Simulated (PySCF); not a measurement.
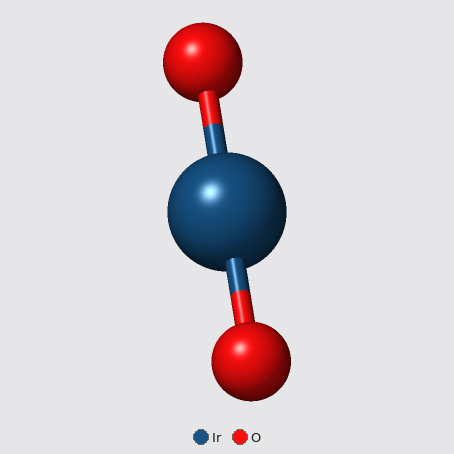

Charge −1, singlet.

Question: What is the molecular formula?

Answer: IrO₂⁻, 3 atoms: 1 iridium and 2 oxygen.

Question: Give the symmetry (Schoenflies symbol).

Answer: D∞h.

Question: How many bonds of each kind are drawn?

Answer: 2 Ir–O. Sticks follow a distance rule.

More results for the same structure follow; atom numbers are the same in all pictures, views and colours differ. Computed geometry: PBE0/def2-TZVPD with core potentials optimisation.

### Electronic properties

Method: RKS-based PBE0, Ir def2-TZVPD with ECP60, O def2-TZVPD; scalar-relativistic core potentials; density fitting (PySCF 2.14.0).

What does the calculation give?

- HOMO energy (Kohn–Sham orbital): −1.28 eV
- mean static polarisability: 59.6 bohr³
- ideal-gas entropy at 298 K (rigid rotor, harmonic): 266.9 J/(mol K)
- harmonic zero-point energy: 13.2 kJ/mol

### Vibrations

Harmonic vibrations computed with RKS-based PBE0, Ir def2-TZVPD with ECP60, O def2-TZVPD; scalar-relativistic core potentials; density fitting (PySCF 2.14.0) at a stationary point of the same level.

Question: List the wavenumbers.

Answer: 4 modes: 102, 102, 978, 1024 cm⁻¹.

### Charges

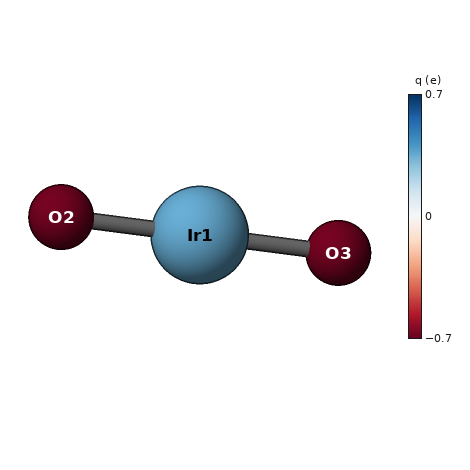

Atoms are coloured by their atomic polar tensor charges. Level of theory: RKS-based PBE0, Ir def2-TZVPD with ECP60, O def2-TZVPD; scalar-relativistic core potentials; density fitting (PySCF 2.14.0).

Give the atomic polar tensor charges atom by atom.

```tsv
atom	value (e)
Ir1	0.36
O2	−0.68
O3	−0.68
```

The search tried a few shapes and spins; others may lie lower.

Run time: the PySCF run behind this (3 atoms in its input) took 9.8 s on 4 threads (processor not recorded).
